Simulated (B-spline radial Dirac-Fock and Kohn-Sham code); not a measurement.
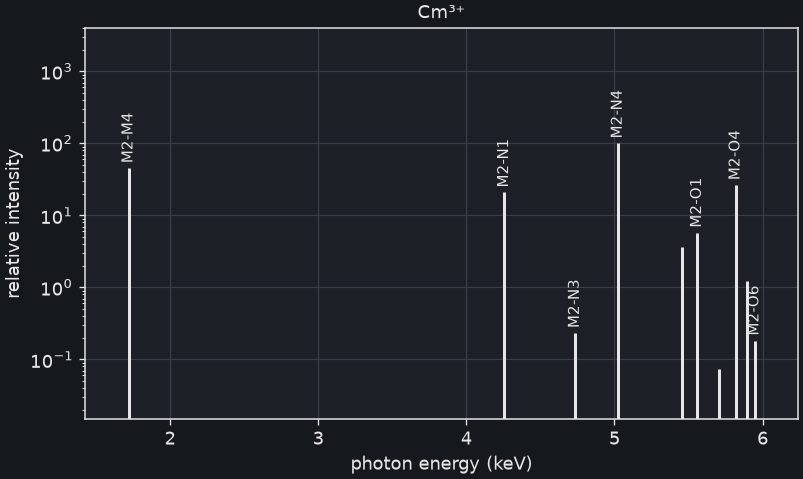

X-ray emission lines that fill an M2 (3p1/2) hole, as sticks, on a logarithmic intensity axis. Multiplet splitting by the open shell is left out. It refers to the ion Cm³⁺ ([Rn] 5f7), inside a Watson sphere of charge −3 and radius 2.2 Å that stands in for a crystal. Level of theory: independent-particle rates on relativistic LDA orbitals of the hole state (multipoles to L = 3), energies from Dirac–Fock ΔSCF; calculated with a radial B-spline solver. Widths ruled by Coster–Kronig decay come out up to twice the measured ones in this model.

Question: How far apart are M2-N4 and M2-M4, and what is their intensity ratio?

Answer: 3.30 keV apart, with M2-M4 at 0.45 of the intensity of M2-N4.

Question: What are the natural width, lifetime and fluorescence yield of the M2 hole?

Answer: Width 15.4 eV, lifetime 0.0426 fs, fluorescence yield 0.0105.
